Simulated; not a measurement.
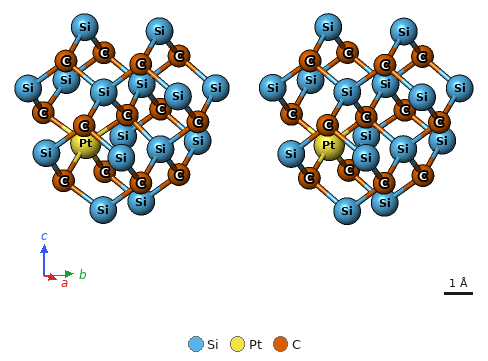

Two geometries of a defect cell of composition Si$_{31}$PtC$_{32}$ (cell charge −1), drawn at one scale. One is the start of a relaxation, the other its converged end. A ball-and-stick model of the atoms within 4.2 Å of the atom that moves most (axes of the cell of the calculation (origin shifted)), seen slightly off an axis.

These are results of DFT, PBEsol, PAW, plane waves, not measurements. (plane-wave cutoff 420 eV; k-point mesh 1 × 1 × 1; mesh shifted by (0.25, 0.25, 0.25); collinear spin; atoms relaxed in a fixed cell; force threshold 0.03 eV/Å; at most 80 steps)

**Which of the two is the end point?**

The left one is the relaxed one. The atom that moves furthest is a C atom (0.22 Å along [2 2 1]). Largest moves by element: C 0.22 Å, Pt 0.08 Å, Si 0.06 Å. The cell doesn't change. Near-neighbour distances that change, for instance: C–Pt 1.861 → 2.067 Å, C–Pt 1.885 → 2.077 Å, C–Pt 1.900 → 2.053 Å, C–Si 1.963 → 1.884 Å. Among the angles between lasting bonds that change: Si–C–Pt 110.3° → 102.4°, Si–C–Pt 109.0° → 101.7°, C–Pt–C 109.7° → 115.8°. After 5 geometry steps the energy has fallen by 2.413 eV per cell of the calculation. The largest force component goes from 4 to 0.029 eV/Å. The program noted that the starting moments weren't kept. Cost: 7.9 s on 1 × NVIDIA GB200 with 8 threads of Arm Neoverse-V2, peak memory 1.7 GiB.

Limits of the set-up: the cell is charged, on a uniform background, and energies carry no finite-size correction.
